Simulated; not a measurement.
**Y2AsN (ordered alloy on rocksalt lattice): from bands to localised orbitals**

Where do the localised orbitals of Y2AsN (ordered alloy on rocksalt lattice) sit, how far are they spread, and how do the settings change that? Plan: PBE, anion s p, 4×4×4; PBE, anion s p, 4×4×2; PBE, anion s p, 6×6×4; PBE, anion p, 4×4×4; PBE, metal d and anion p, 4×4×4; PBE, metal d, 4×4×4; r2SCAN, anion s p, 4×4×4; r2SCAN, anion p, 4×4×4 (level, trial orbitals, Wannier mesh).

Method: plane waves, PAW.

2 further runs of the same task are left out: 2 that didn't finish. Runs told in other sessions of the task aren't counted.

## Step 1: Starting point

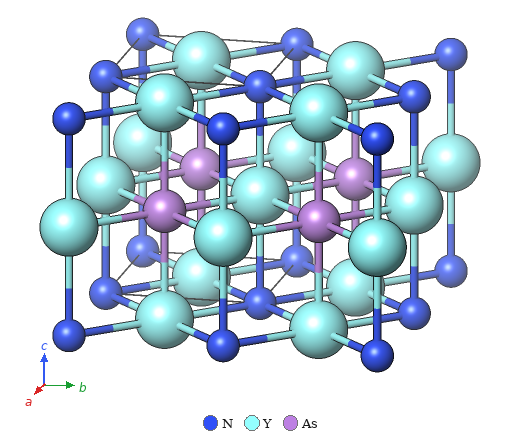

Start, viewed slightly off an axis; nitrogen blue, yttrium teal, arsenic purple. 2×2×1 cells are drawn. Atoms on the faces are drawn again on the opposite ones.

As a file:

```cif
data_structure
_symmetry_space_group_name_H-M 'P4/mmm'
_symmetry_Int_Tables_number 123
_cell_length_a 3.8347
_cell_length_b 3.8347
_cell_length_c 5.4481
_cell_angle_alpha 90.000
_cell_angle_beta 90.000
_cell_angle_gamma 90.000
_cell_volume 80.11
loop_
_atom_site_label
_atom_site_type_symbol
_atom_site_symmetry_multiplicity
_atom_site_Wyckoff_symbol
_atom_site_fract_x
_atom_site_fract_y
_atom_site_fract_z
_atom_site_occupancy
N1 N 1 a 0.00000 0.00000 0.00000 1
Y1 Y 1 b 0.00000 0.00000 0.50000 1
As1 As 1 d 0.50000 0.50000 0.50000 1
Y2 Y 1 c 0.50000 0.50000 0.00000 1
```

The cell was relaxed beforehand with r2SCAN; those runs aren't shown.

## Step 2: PBE, anion s p, 4×4×4

input.yaml

```yaml
crystal:
  lattice:
    - [3.834682858, 0.0, 0.0]
    - [0.0, 3.834682858, 0.0]
    - [0.0, 0.0, 5.4480788506]
  atoms:
    - { symbol: "N", position: [0.0, 0.0, 0.0] }
    - { symbol: "Y", position: [0.0, 0.0, 0.5] }
    - { symbol: As, position: [0.5, 0.5, 0.5] }
    - { symbol: "Y", position: [0.5, 0.5, 0.0] }
kpoints:
  mp_grid: { grid: [6, 6, 4] }
  band_path:
    path:
      - [[0.0, 0.0, 0.0], [5.986711092058e-53, 0.5, 3.968256292354e-36], [0.5, 0.5, -1.071283888574e-34], [0.0, 0.0, 0.0], [2.878649508596e-51, 1.227340605228e-52, 0.5], [-3.927489936728e-51, 0.5, 0.5], [0.5, 0.5, 0.5], [2.878649508596e-51, 1.227340605228e-52, 0.5]]
      - [[5.986711092058e-53, 0.5, 3.968256292354e-36], [-3.927489936728e-51, 0.5, 0.5]]
      - [[0.5, 0.5, -1.071283888574e-34], [0.5, 0.5, 0.5]]
    npoints: 10
hamiltonian:
  xc: pbe
scf:
  occupations: { method: fermi_dirac, width: 0.02 }
  n_extra_bands: 6
output:
  forces: false
  stress: false
  eigenvalues: true
  wannier:
    kmesh: [4, 4, 4]
    projections:
      - { species: "N", l: s, shell: 2 }
      - { species: "N", l: p, shell: 2 }
      - { species: As, l: s, shell: 4 }
      - { species: As, l: p, shell: 4 }
    minimise: true
    write_hr: true
    conv_tol: 1.0e-08
    max_iter: 3000
```

Run with:

```sh
$ dft run input.yaml --threads 4 --pin off --max-ram 3686MiB --backend cpu --events-out ev --progress --plain --runs-dir out
```

What it wrote:

```text
Warning: RAYON_NUM_THREADS=4 ignored (pool sized by the plan → 4); use --threads N
scf.n_extra_bands = 6 over 21 filled bands (N_el = 42.0): the run solves 27 bands
Engine: dft, aarch64-unknown-linux-gnu
Pseudopotentials: kind: paw
Pseudopotential: N, paw, valence charge 5, recommended cutoff 420 eV (normal), N.paw
Pseudopotential: Y, paw, valence charge 11, recommended cutoff 420 eV (normal), Y.paw
Pseudopotential: As, paw, valence charge 15, recommended cutoff 420 eV (normal), As.paw
Functional definition: PBE
  parameter kappa = 0.804
  parameter beta = 0.06672455060314922
  exchange = pbe_x(kappa = kappa, mu = beta*pi^2/3)
  correlation = pbe_c(beta = beta)
Crystal: 4 atoms, lattice volume = 80.113 Å³
Basis set: ecut = 420 eV, 1539 PW (Γ)
Bands: 27, of which v1, the nominal top of the filled ones, is band 21 counted from 1 (20 counted from 0)
Symmetry: 16 space group operations
Space group: P4/mmm (ITA 123), of the structure as read, at distance tolerance 4.3e-5 Å
k-points: 30 of 144
Non-local potential: N, projectors of the file, l = 0: 2, l = 1: 2, l = 2: 1
Non-local potential: Y, projectors of the file, l = 0: 3, l = 1: 2, l = 2: 2, l = 3: 1
Non-local potential: As, projectors of the file, l = 0: 2, l = 1: 2, l = 2: 3, l = 3: 1
PAW form: soft (Blöchl's): semilocal exchange-correlation on the pseudo side does not see the compensation charge
PAW one-centre angular grid: N, 110 points (default); XC on 64 Gauss nodes
PAW one-centre angular grid: Y, 590 points (default); XC on 64 Gauss nodes
PAW one-centre angular grid: As, 590 points (default); XC on 64 Gauss nodes
Initial density: superposition of atomic densities (neutral atoms: chi_scale 0, normalization atom), corrected by the library's trained network
Initial wavefunctions: pseudopotential atomic-orbital guess
Functional: x = pbe(κ = 0.804, μ = 0.2195149727645171), c = pbe(β = 0.06672455060314922)
SCF iter   1: F=—  HF=-12942.239673 eV  |F-HF|=—  |Δ(HF+E_count)|=         —  Δρ=4.20e-3  dr2=2.15e-2  ethr=1.77e-3  ⟨swp⟩=6.0  Hψ=3256  notcnv=0
preconditioner: auto → Resta (q_TF=auto, 2.450 Å⁻¹)  ε∞=5.7  [insulator: Δε(μ)=0.158 eV  Ē_g=7.660 eV  σ=0.020 eV  W_gap=0.55  n_scr=20 (ndim 8)  ℏωp=16.6 eV  f_vac=0.000  D(μ)=0.83/eV (n_scr^D=2)  ε∞_Penn≈5.7]
SCF iter   2: F=—  HF=-12942.236365 eV  |F-HF|=—  |Δ(HF+E_count)|=   3.31e-3  Δρ=1.47e-3  dr2=3.24e-3  ethr=5.12e-5  ⟨swp⟩=2.1  Hψ=1246  notcnv=0  defer=22
SCF iter   3: F=—  HF=-12942.235930 eV  |F-HF|=—  |Δ(HF+E_count)|=   4.35e-4  Δρ=3.29e-4  dr2=1.65e-4  ethr=7.70e-6  ⟨swp⟩=2.0  Hψ=941  notcnv=0  defer=26
SCF iter   4: F=—  HF=-12942.235908 eV  |F-HF|=—  |Δ(HF+E_count)|=   2.18e-5  Δρ=6.15e-5  dr2=3.10e-6  ethr=3.93e-7  ⟨swp⟩=2.1  Hψ=1323  notcnv=0  defer=26
SCF iter   5: F=—  HF=-12942.235905 eV  |F-HF|=—  |Δ(HF+E_count)|=   3.09e-6  Δρ=3.00e-5  dr2=4.62e-7  ethr=7.38e-9  ⟨swp⟩=2.0  Hψ=1337  notcnv=0  defer=30
SCF iter   6: F=-12942.235905 eV  HF=-12942.235905 eV  |F-HF|=1.59e-8  |Δ(HF+E_count)|=   2.61e-8  Δρ=9.06e-6  dr2=4.29e-8  ethr=2.38e-10  ⟨swp⟩=6.5  Hψ=2428  notcnv=0
SCF 1 converged in 6 iterations: F = -12942.235905 eV  dr2 = 4.29e-8
NSCF: frozen V_eff on 93 k-points
NSCF: frozen V_eff on 22 k-points
the Wannier pass solved 22 of the 64 points of its mesh, and has the states at the others by symmetry: states obtained by the crystal's operations at points that were solved too leave a residual of 2.05e-13 eV (read by the count's bands and the next), within 6.67e-6 eV
NSCF: frozen V_eff on 22 k-points
the Wannier pass solved 22 of the 64 points of its mesh, and has the states at the others by symmetry: states obtained by the crystal's operations at points that were solved too leave a residual of 2.79e-13 eV (read by the count's bands and the next), within 6.67e-6 eV
SCF converged after 6 iterations
Free energy (F): -12942.235905 eV
Harris-Foulkes:  -12942.235905 eV  (|F-HF|=1.59e-8)
Internal energy: -12942.235061 eV  (E = F + TS)
E sigma→0 (E₀):  -12942.235483 eV
Entropy (-TS):   -0.000844 eV (-0.211 meV/atom)
Fermi energy:    10.725644 eV
--- Per-component energies (eV) ---
  E_band       = -389.043940
  E_kinetic    = 842.835530
  E_local      = -3117.638656  (includes V_loc(G=0)·N_el)
  E_nonlocal   = -527.067185
  E_hartree    = 1430.765030
  E_xc         = -489.080372
  E_vxc        = -557.871670  (∫ρ·V_xc dr)
  E_paw        = -7611.274035  (= ΣΔE_a)
  E_vpaw       = 109.169196  (= ΣTr[D̂ρ^β])
  E_aug_tail   = 0.000101  (compensation charges beyond the density's cutoff)
  E_ewald      = -3470.775474
  E_smearing   = -0.000844  (= −TS)
  E_closure    = -0.000000  (closes the sum)
  Σ components = -12942.235905   (vs F -12942.235905, Δ=0.00e0)
--- Band table (eV; the first three rows and the last of 30) ---
  k-point 0: bands = ["-31.2558", "-30.9542", "-23.6181", "-23.6097", "-23.5948", "-23.5895", "-23.5895", "-11.4729", "-11.1440", "-11.1440", "-10.9989", "-10.9989", "-10.8827", "-1.3049", "-0.2126", "8.4827", "10.2572", "10.2572", "10.3783", "10.9900", "11.1731", "11.1731", "12.7436", "12.7436", "12.9651", "13.4747", "13.6249"]
  k-point 1: bands = ["-31.2547", "-30.9548", "-23.6181", "-23.6115", "-23.5948", "-23.5895", "-23.5895", "-11.4597", "-11.1291", "-11.1291", "-11.0137", "-11.0137", "-10.9146", "-1.1748", "-0.0826", "7.9640", "9.5737", "10.2302", "10.2302", "10.5437", "10.7271", "10.7271", "12.5692", "13.6401", "13.6401", "13.7014", "13.8730"]
  k-point 2: bands = ["-31.2536", "-30.9555", "-23.6181", "-23.6134", "-23.5948", "-23.5896", "-23.5896", "-11.4448", "-11.1087", "-11.1087", "-11.0339", "-11.0339", "-10.9480", "-1.0414", "0.0614", "7.4528", "8.7713", "10.2413", "10.2413", "10.4024", "10.4024", "10.7766", "12.1351", "13.7905", "14.0960", "14.7634", "14.7634"]
  k-point 29: bands = ["-31.2354", "-30.9329", "-23.6141", "-23.6127", "-23.5905", "-23.5902", "-23.5902", "-11.4092", "-11.2477", "-11.2477", "-11.2220", "-11.2220", "-10.9058", "-0.8458", "0.6912", "8.1831", "8.4403", "8.4403", "9.0916", "9.0916", "9.1462", "13.2781", "13.2781", "14.4895", "14.4895", "15.6166", "15.6659"]
Wannier search: line search 1 of at most 3000: gauge-dependent spread (as the search counts it) 4.2369318 Å², largest recent change 2.5e-1 Å² and fall left 1.6e-3 Å² against conv_tol 1.0e-8 Å², 0 stops escaped
```

Run time: 4.2 s. Hardware: 4 threads of Arm Neoverse V1, shared host; peak memory 0.4 GiB.

wannier.win, as written (k points left out):

```
! dft wannier90 interface
! projections by site (counted from 0) and shell: 0 2S, 0 2P, 2 4S, 2 4P
! states of the run's bands (counted from 1): 14-15, combinations of 16-22
! their least projectability: 0.7237
num_bands = 8
num_wann  = 8
num_iter  = 2000
conv_tol = 1e-8
conv_window = 5
guiding_centres = true
write_hr = true

begin unit_cell_cart
Ang
  3.834682858  0.0  0.0
  0.0  3.834682858  0.0
  0.0  0.0  5.4480788506
end unit_cell_cart

begin atoms_frac
N  0.0  0.0  0.0
Y  0.0  0.0  0.5
As  0.5  0.5  0.5
Y  0.5  0.5  0.0
end atoms_frac

mp_grid = 4 4 4
```

wannier.win names the bands that the functions span: 14-15, combinations of 16-22 (counted from 1; 21 are filled by count, though the bands overlap). Combinations are drawn from entangled bands, so such a model needn't follow any one band.

The head of wannier.spreads.toml:

```toml
omega_i_ang2 = 14.28685256468188
omega_d_ang2 = 0.0021406051612646334
omega_od_ang2 = 2.4699957255332854
omega_total_ang2 = 16.75898889537643
least_projectability = 0.7237089118828582
b_vectors_match_mmn = true
n_iter = 58
converged = true
rejected_fitted_steps = 0
```

The functions (centres in Å, on-site energies from the highest level of the last filled band):

```
n       x       y       z  spread (Å²)  on-site (eV)  nearest atoms  distance (Å)
1   0.253   0.269  -0.220        1.695        -4.622             N1          0.43
2   0.057   0.056   0.414        1.759        -4.456             N1          0.42
3  -0.410   0.072  -0.091        1.715        -4.399             N1          0.43
4   0.091  -0.405  -0.096        1.712        -4.413             N1          0.43
5   1.532   2.310   3.009        2.425        -4.849            As3          0.62
6   1.858   1.975   2.133        2.545        -4.658            As3          0.60
7   2.505   2.035   2.867        2.455        -4.634            As3          0.62
8   1.792   1.332   2.870        2.454        -4.640            As3          0.62
```

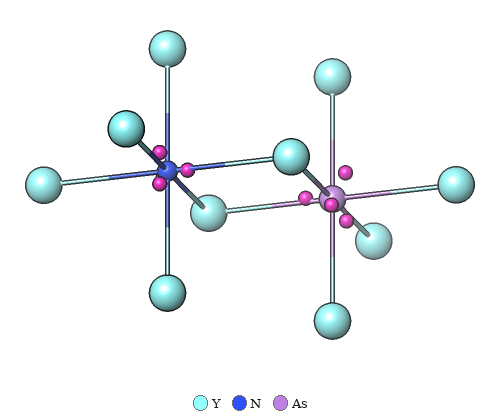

The centres of one cell as small magenta balls, with the atoms within 3.1 Å of them; no cell is drawn.

The largest hoppings ⟨m, 0|H|n, R⟩, one of each Hermitian pair (signs follow the phases of the functions):

```
m  n      R  distance (Å)  t (eV)
1  2  0 0 0          0.70  -2.581
1  4  0 0 0          0.70   2.558
1  3  0 0 0          0.70   2.551
2  4  0 0 0          0.69   2.478
2  3  0 0 0          0.69   2.471
3  4  0 0 0          0.69  -2.449
5  8  0 0 0          1.02   2.007
5  7  0 0 0          1.02  -2.004
5  6  0 0 0          0.99   1.977
7  8  0 0 0          1.00   1.904
6  8  0 0 0          0.98  -1.886
6  7  0 0 0          0.98   1.883
7  8  1 1 0          4.42   0.349
5  8  0 1 0          2.87   0.320
```

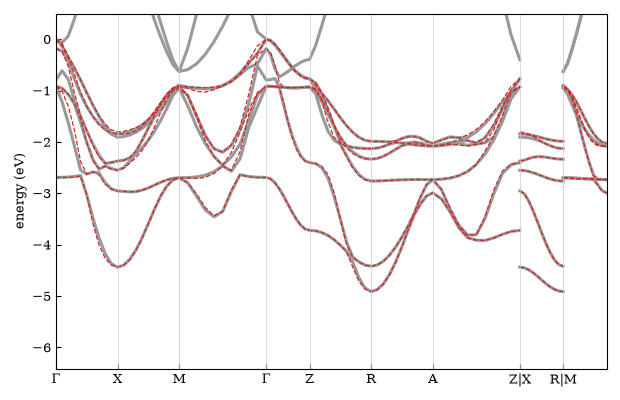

Computed bands near the Fermi level, where this level leaves no gap (grey) and the bands interpolated from the model (red, dashed), from the highest level of the last filled band. Only the window of the computed bands is shown.

Along the path each interpolated band stays within 0.01, 0.02, 0.14, 0.31, 0.16, 0.19, 0.10, 0.14 eV of the nearest computed level, from the lowest band up.

## Step 3: PBE, anion s p, 4×4×2

Edit input.yaml of step 2 so:

```diff
@@ -28,3 +28,3 @@
   wannier:
-    kmesh: [4, 4, 4]
+    kmesh: [4, 4, 2]
     projections:
```

Run with:

```sh
$ dft run input.yaml --threads 4 --pin off --max-ram 3686MiB --backend cpu --events-out ev --progress --plain --runs-dir out
```

What it wrote, shortened:

```text
Warning: RAYON_NUM_THREADS=4 ignored (pool sized by the plan → 4); use --threads N
scf.n_extra_bands = 6 over 21 filled bands (N_el = 42.0): the run solves 27 bands
[...]
[... 4 set-up lines as earlier in the session ...]
[...]
SCF converged after 6 iterations
Free energy (F): -12942.235905 eV
[...]
E sigma→0 (E₀):  -12942.235483 eV
Entropy (-TS):   -0.000844 eV (-0.211 meV/atom)
Fermi energy:    10.725644 eV
[...]
--- Band table (eV; the first three rows and the last of 30) ---
[...]
Wannier search: line search 1 of at most 3000: gauge-dependent spread (as the search counts it) 3.9397358 Å², largest recent change 2.1e-1 Å² and fall left 1.7e-3 Å² against conv_tol 1.0e-8 Å², 0 stops escaped
```

Run time: 3.5 s. Hardware: 4 threads of Arm Neoverse V1, shared host; peak memory 0.39 GiB.

wannier.win names the bands that the functions span: 14-15, combinations of 16-22 (counted from 1; 21 are filled by count, though the bands overlap). Combinations are drawn from entangled bands, so such a model needn't follow any one band.

The head of wannier.spreads.toml:

```toml
omega_i_ang2 = 13.196179331509143
omega_d_ang2 = 0.002343422231895784
omega_od_ang2 = 2.2892579992821953
omega_total_ang2 = 15.487780753023234
least_projectability = 0.7795995399800649
b_vectors_match_mmn = true
n_iter = 86
converged = true
rejected_fitted_steps = 1
```

The functions (centres in Å, on-site energies from the highest level of the last filled band):

```
n       x       y       z  spread (Å²)  on-site (eV)  nearest atoms  distance (Å)
1  -0.228  -0.352  -0.133        1.515        -4.757             N1          0.44
2  -0.014  -0.003   0.389        1.727        -3.728             N1          0.39
3   0.426  -0.026  -0.101        1.526        -4.640             N1          0.44
4  -0.177   0.383  -0.123        1.518        -4.725             N1          0.44
5   1.636   2.464   2.890        2.222        -4.968            As3          0.64
6   1.902   1.916   2.187        2.522        -3.920            As3          0.54
7   2.541   1.904   2.857        2.239        -4.860            As3          0.64
8   1.609   1.386   2.894        2.220        -4.980            As3          0.64
```

Along the path each interpolated band stays within 0.01, 0.02, 0.14, 0.31, 0.17, 0.19, 0.10, 0.16 eV of the nearest computed level, from the lowest band up.

## Step 4: PBE, anion s p, 6×6×4

Edit input.yaml of step 3 so:

```diff
@@ -28,3 +28,3 @@
   wannier:
-    kmesh: [4, 4, 2]
+    kmesh: [6, 6, 4]
     projections:
@@ -38 +38,5 @@
     max_iter: 3000
+  write_density: true
+  write_potential: true
+  elf: true
+  volumetric_format: npy
```

Run with:

```sh
$ dft run input.yaml --threads 4 --pin off --max-ram 3686MiB --backend cpu --events-out ev --progress --plain --runs-dir out
```

What it wrote, shortened:

```text
Warning: RAYON_NUM_THREADS=4 ignored (pool sized by the plan → 4); use --threads N
scf.n_extra_bands = 6 over 21 filled bands (N_el = 42.0): the run solves 27 bands
[...]
[... 4 set-up lines as earlier in the session ...]
[...]
SCF converged after 6 iterations
Free energy (F): -12942.235905 eV
[...]
E sigma→0 (E₀):  -12942.235483 eV
Entropy (-TS):   -0.000844 eV (-0.211 meV/atom)
Fermi energy:    10.725644 eV
[...]
--- Band table (eV; the first three rows and the last of 30) ---
[...]
Wannier search: line search 1 of at most 3000: gauge-dependent spread (as the search counts it) 4.4408741 Å², largest recent change 3.0e-1 Å² and fall left 1.2e-3 Å² against conv_tol 1.0e-8 Å², 0 stops escaped
```

It took 5.7 s on 4 threads of Arm Neoverse V1, shared host; peak memory 0.45 GiB.

wannier.win names the bands that the functions span: 14-15, combinations of 16-22 (counted from 1; 21 are filled by count, though the bands overlap). Combinations are drawn from entangled bands, so such a model needn't follow any one band.

The head of wannier.spreads.toml:

```toml
omega_i_ang2 = 15.373650347306352
omega_d_ang2 = 0.0020842404522720447
omega_od_ang2 = 2.573804318924768
omega_total_ang2 = 17.949538906683394
least_projectability = 0.723708911865819
b_vectors_match_mmn = true
n_iter = 79
converged = true
rejected_fitted_steps = 0
```

The functions (centres in Å, on-site energies from the highest level of the last filled band):

```
n       x       y       z  spread (Å²)  on-site (eV)  nearest atoms  distance (Å)
1   0.276  -0.282  -0.163        1.777        -4.587             N1          0.43
2   0.021  -0.017   0.412        1.901        -4.281             N1          0.41
3  -0.398  -0.094  -0.118        1.782        -4.515             N1          0.43
4   0.099   0.395  -0.123        1.782        -4.518             N1          0.43
5   1.511   1.519   2.490        2.636        -4.845            As3          0.62
6   1.887   1.890   3.303        2.751        -4.490            As3          0.58
7   2.490   1.776   2.562        2.660        -4.739            As3          0.61
8   1.788   2.492   2.561        2.660        -4.736            As3          0.61
```

Along the path each interpolated band stays within 0.00, 0.01, 0.11, 0.21, 0.12, 0.13, 0.09, 0.09 eV of the nearest computed level, from the lowest band up.

## Step 5: PBE, anion p, 4×4×4

Edit input.yaml of step 4 so:

```diff
@@ -28,8 +28,4 @@
   wannier:
-    kmesh: [6, 6, 4]
-    projections:
-      - { species: "N", l: s, shell: 2 }
-      - { species: "N", l: p, shell: 2 }
-      - { species: As, l: s, shell: 4 }
-      - { species: As, l: p, shell: 4 }
+    kmesh: [4, 4, 4]
+    projections: [{ species: "N", l: p, shell: 2 }, { species: As, l: p, shell: 4 }]
     minimise: true
@@ -38,5 +34 @@
     max_iter: 3000
-  write_density: true
-  write_potential: true
-  elf: true
-  volumetric_format: npy
```

Run with:

```sh
$ dft run input.yaml --threads 4 --pin off --max-ram 3686MiB --backend cpu --events-out ev --progress --plain --runs-dir out
```

What it wrote, shortened:

```text
Warning: RAYON_NUM_THREADS=4 ignored (pool sized by the plan → 4); use --threads N
scf.n_extra_bands = 6 over 21 filled bands (N_el = 42.0): the run solves 27 bands
[...]
[... 4 set-up lines as earlier in the session ...]
[...]
SCF converged after 6 iterations
Free energy (F): -12942.235905 eV
[...]
E sigma→0 (E₀):  -12942.235483 eV
Entropy (-TS):   -0.000844 eV (-0.211 meV/atom)
Fermi energy:    10.725644 eV
[...]
--- Band table (eV; the first three rows and the last of 30) ---
[...]
Wannier search: line search 1 of at most 3000: gauge-dependent spread (as the search counts it) 0.4482593 Å², largest recent change 1.1e-1 Å² and fall left 1.4e-4 Å² against conv_tol 1.0e-8 Å², 0 stops escaped
```

It took 4 s on 4 threads of Arm Neoverse V1, shared host; peak memory 0.4 GiB.

wannier.win, as written (k points left out):

```
! dft wannier90 interface
! projections by site (counted from 0) and shell: 0 2P, 2 4P
! states of the run's bands (counted from 1): combinations of 16-22
! their least projectability: 0.7237
num_bands = 6
num_wann  = 6
num_iter  = 2000
conv_tol = 1e-8
conv_window = 5
guiding_centres = true
write_hr = true

begin unit_cell_cart
Ang
  3.834682858  0.0  0.0
  0.0  3.834682858  0.0
  0.0  0.0  5.4480788506
end unit_cell_cart

begin atoms_frac
N  0.0  0.0  0.0
Y  0.0  0.0  0.5
As  0.5  0.5  0.5
Y  0.5  0.5  0.0
end atoms_frac

mp_grid = 4 4 4
```

wannier.win names the bands that the functions span: combinations of 16-22 (counted from 1; 21 are filled by count, though the bands overlap). Combinations are drawn from entangled bands, so such a model needn't follow any one band.

The head of wannier.spreads.toml:

```toml
omega_i_ang2 = 15.768128341840857
omega_d_ang2 = 0.0000000000000000000000000036061112510332536
omega_od_ang2 = 0.4480739265565906
omega_total_ang2 = 16.21620226839745
least_projectability = 0.7237089117794732
b_vectors_match_mmn = true
n_iter = 8
converged = true
rejected_fitted_steps = 0
```

The functions (centres in Å, on-site energies from the highest level of the last filled band):

```
n      x      y      z  spread (Å²)  on-site (eV)  nearest atoms  distance (Å)
1  0.000  0.000  0.000        2.282        -1.948             N1          0.00
2  0.000  0.000  0.000        2.190        -1.951             N1          0.00
3  0.000  0.000  0.000        2.190        -1.951             N1          0.00
4  1.917  1.917  2.724        3.279        -2.772            As3          0.00
5  1.917  1.917  2.724        3.138        -2.717            As3          0.00
6  1.917  1.917  2.724        3.138        -2.717            As3          0.00
```

The largest hoppings ⟨m, 0|H|n, R⟩, one of each Hermitian pair (signs follow the phases of the functions):

```
m  n       R  distance (Å)  t (eV)
6  6   0 1 0          3.83   0.452
5  5   1 0 0          3.83   0.452
4  4   0 0 1          5.45   0.402
6  6   1 1 0          5.42   0.259
6  6  1 -1 0          5.42   0.259
5  5  1 -1 0          5.42   0.259
5  5   1 1 0          5.42   0.259
2  2   1 0 0          3.83   0.253
3  3   0 1 0          3.83   0.253
1  1   0 0 1          5.45   0.208
6  5   1 1 0          5.42   0.142
5  6   1 1 0          5.42   0.142
5  6  1 -1 0          5.42  -0.142
6  5  1 -1 0          5.42  -0.142
```

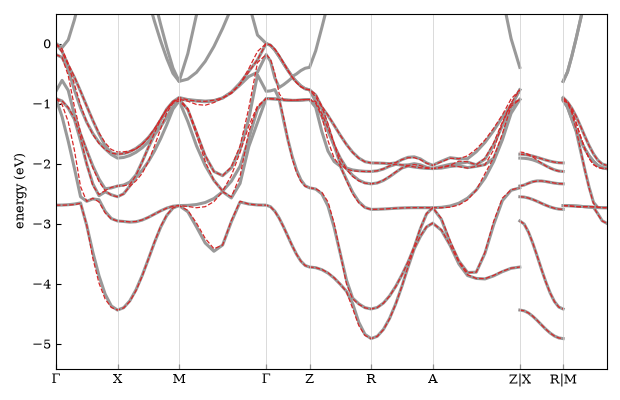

Computed bands near the Fermi level, where this level leaves no gap (grey) and the bands interpolated from the model (red, dashed), from the highest level of the last filled band. Only the window of the computed bands is shown.

Along the path each interpolated band stays within 0.12, 0.30, 0.16, 0.18, 0.10, 0.14 eV of the nearest computed level, from the lowest band up.

[end of part 1 of 2]
